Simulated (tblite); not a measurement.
**Frequency calculation of C$_{3}$H$_{7}$B$_{3}$N$_{6}$O**

- system: C$_{3}$H$_{7}$B$_{3}$N$_{6}$O, SMILES ON1BNB(c2ncncn2)NB1
- method: GFN2-xTB harmonic vibrations, gas phase (tblite 0.8.0)

It belongs to a series of runs on one base structure; here: H replaced by OH.

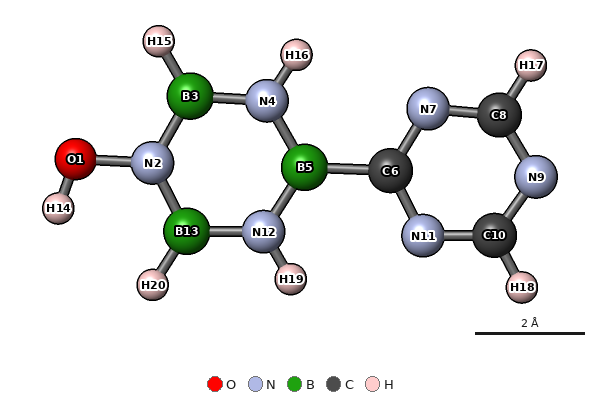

*The input geometry (ball-and-stick view, seen on its broad side; atoms are numbered from 1 in the order of the input).*

**The input**
```
{"job": {"kind": "ir", "xc": "GFN2-xTB", "basis": "xTB"}, "charge": 0, "multiplicity": 1}
O      4.293140    -0.571469     0.212063
N      2.893906    -0.383964     0.102962
B      2.105889    -0.788696     1.212082
N      0.707880    -0.594420     1.089033
B      0.113643    -0.032550    -0.058367
C     -1.453617     0.168265    -0.164638
N     -2.233809    -0.222351     0.851682
C     -3.528386    -0.034792     0.698956
N     -4.110381     0.504096    -0.361180
C     -3.266330     0.864707    -1.315146
N     -1.957717     0.723901    -1.275344
N      0.957523     0.347745    -1.123801
B      2.361624     0.183388    -1.074395
H      4.682099    -0.250935    -0.614168
H      2.606075    -1.252237     2.159631
H      0.102068    -0.865631     1.849122
H     -4.176597    -0.346907     1.510398
H     -3.692571     1.314070    -2.205462
H      0.527006     0.749853    -1.943107
H      3.063407     0.498606    -1.963054
```

The first line tells a small driver script what to run in tblite; the rest is the geometry in Å.

Run on 1 CPU thread, shared host.

Run as:
```bash
OMP_NUM_THREADS=1 python <driver script> task.json out
```

**The program's output**
```
mode    cm-1     km/mol
  1      45.8      0.47
  2      51.1      0.60
  3      76.0      0.48
  4     125.5      0.56
  5     243.9      0.48
  6     244.7      0.41
  7     246.5      7.05
  8     258.5    102.55
  9     285.2     45.49
 10     312.9      7.25
 11     359.7      4.97
 12     383.7      7.09
 13     408.7      0.04
 14     511.7     13.31
 15     520.5      3.84
 16     583.2     38.07
 17     661.3     18.80
 18     682.8      3.29
 19     724.2      4.15
 20     732.4      0.27
 21     744.0     24.72
 22     772.8     34.84
 23     804.7     24.57
 24     809.9    260.74
 25     867.9     24.05
 26     894.4      4.41
 27     940.6      0.00
 28     971.4      5.61
 29    1006.0     18.55
 30    1052.3     36.43
 31    1069.2     22.16
 32    1108.7     73.07
 33    1138.5      1.52
 34    1143.9     61.20
 35    1151.9     12.82
 36    1212.2     24.51
 37    1225.7      0.53
 38    1233.9     48.27
 39    1238.4     40.47
 40    1312.8     91.39
 41    1335.2     18.63
 42    1346.7      6.18
 43    1383.9    111.72
 44    1416.1    388.67
 45    1430.6    326.70
 46    1498.7    155.41
 47    1564.6    352.10
 48    2583.2    196.58
 49    2668.5    142.45
 50    3030.9     42.08
 51    3032.3     31.81
 52    3460.0      3.45
 53    3460.9      1.42
 54    3476.5     26.02
```

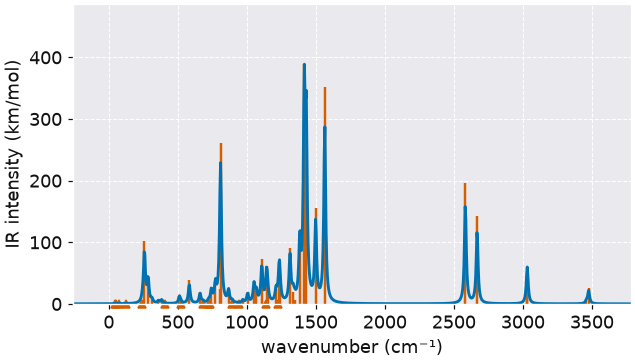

*Harmonic infrared spectrum, unscaled: sticks (degenerate modes added up, dark ones marked on the axis) with a Lorentzian envelope of 16 cm⁻¹ full width, scaled to the tallest stick.*

54 modes from 46 to 3476 cm⁻¹, none imaginary. The strongest line is at 1416 cm⁻¹ (389 km/mol).

**Key numbers**

```tsv
quantity	value
outcome	converged
total energy	−964.2270 eV
zero-point energy	85.5530 kcal/mol
wall time	1.5 s
peak memory	0.18 GiB
```

Hardware: one thread of Arm Neoverse N1. The machine was shared with other jobs.
